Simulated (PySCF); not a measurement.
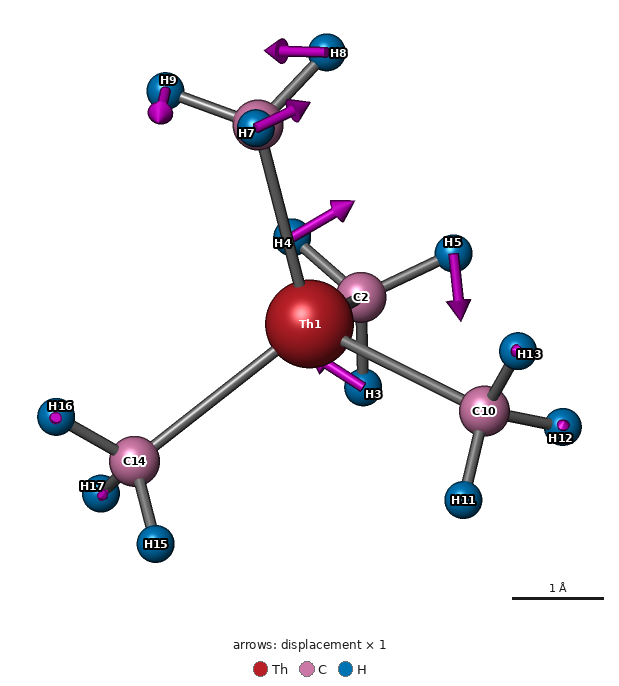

This is a relaxation of C₄H₁₂Th. The starting structure is drawn; purple arrows show the displacements, at their true length. The two geometries are superimposed by the best rigid fit.

Style: ball-and-stick. Shown from a free direction.

The start is a saddle point found before, displaced along its imaginary mode.

Computed with RKS TPSS, Th Stuttgart RSC 1997 with ECP60, C def2-SVP, H def2-SVP; non-relativistic Hamiltonian with scalar-relativistic core potentials; density fitting (PySCF 2.14.0).

Input
```
mol = gto.M(atom='''
Th     0.00000     0.00000    -0.00078
C      1.43170     1.42122     1.42568
H      1.92398     2.26256     0.83637
H      0.83651     1.91045     2.26480
H      2.27058     0.82865     1.91804
C     -1.43170    -1.42122     1.42568
H     -1.92398    -2.26256     0.83637
H     -0.83651    -1.91045     2.26480
H     -2.27058    -0.82865     1.91804
C      1.41576    -1.42585    -1.42046
H      1.24663    -1.25127    -2.50588
H      2.49943    -1.25002    -1.23968
H      1.24034    -2.51035    -1.24558
C     -1.41576     1.42585    -1.42046
H     -1.24663     1.25127    -2.50588
H     -2.49943     1.25002    -1.23968
H     -1.24034     2.51035    -1.24558''',
    basis={'Th': 'Stuttgart RSC 1997', 'C': 'def2-SVP', 'H': 'def2-SVP'},
    ecp={'Th': 'Stuttgart RSC 1997'},
    charge=0, spin=0)
mf = dft.RKS(mol, xc='TPSS')
mf.grids.atom_grid = (50, 194)  # f atoms: at least (60, 302), unpruned
mf = mf.density_fit()  # Th AutoAux, C def2-universal-JKFIT, H def2-universal-JKFIT
mf.conv_tol = 1e-08; mf.max_cycle = 55
mf.kernel(dm0)
# quasi-Newton relaxation in Cartesian coordinates to a largest gradient under 0.00045 Eh/bohr, steps kept in the point group
```

Command:
```bash
OMP_NUM_THREADS=4 python run.py
```

### Which element moves most?

Hydrogen: up to 0.84 Å, against 0.06 Å for carbon.

### Describe the change and its energy.

The largest moves after the best rigid fit, 0.84 Å, are those of H4 and H8. Largest moves by element: H 0.84 Å, C 0.06 Å. Th stays in place. Near-neighbour distances that change, for instance: C2–H3 1.139 → 1.112 Å, Th1–C2 2.471 → 2.462 Å. Among other motions, groups turn about Th1–C6 by about 45°, Th1–C2 by about 45°. The energy falls by 0.104 eV in 29 geometry steps. Largest force component: 0.55 eV/Å at the start, 0.011 eV/Å at the end. Cost: 8 min on 4 threads of Arm Neoverse V1, on a shared host, peak memory 4.2 GiB.
